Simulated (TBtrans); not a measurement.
# Conductance against thickness: layers of CdO(001) between Ta(100) leads

Runs of layers of CdO(001) between Ta(100) leads, by PBE in SIESTA and TBtrans, DZP basis; each point is a run of its own. Spin–orbit coupling is left out. Both spins are treated alike.

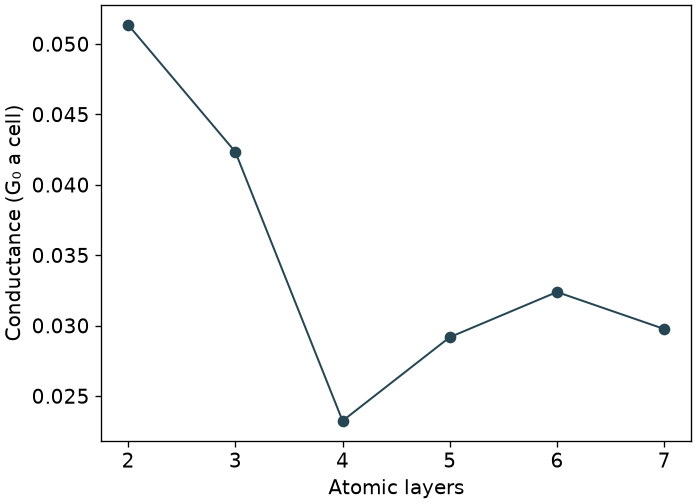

With two layers the conductance is 0.0514 G₀ a cell, with seven it is 0.0298.

| Atomic layers | Conductance (G₀ a cell) |
| --- | --- |
| 2 | 0.0514 |
| 3 | 0.0423 |
| 4 | 0.0232 |
| 5 | 0.0292 |
| 6 | 0.0324 |
| 7 | 0.0298 |

Unless a measurement is named, the values are calculated.

Measured cost of this study's runs, whether or not they are used above (TBtrans, transmission, PBE, k-mesh 8×8×2, basis DZP, transverse mesh 16×16), all on 4 MPI ranks of Arm Neoverse V1, shared host:

| formula | atoms | wall time |
| --- | --- | --- |
| Ta6CdO | 16 | 1.7 min |
| Ta13Cd3O3 | 19 | 1.7 min |
| Ta3CdO | 20 | 96 s |
| Ta13Cd5O5 | 23 | 99 s |
| Ta2CdO | 24 | 1.7 min |
| Ta13Cd7O7 | 27 | 99 s |

Each time is that of one step. Some steps read the files of earlier runs, which need not all be listed here.
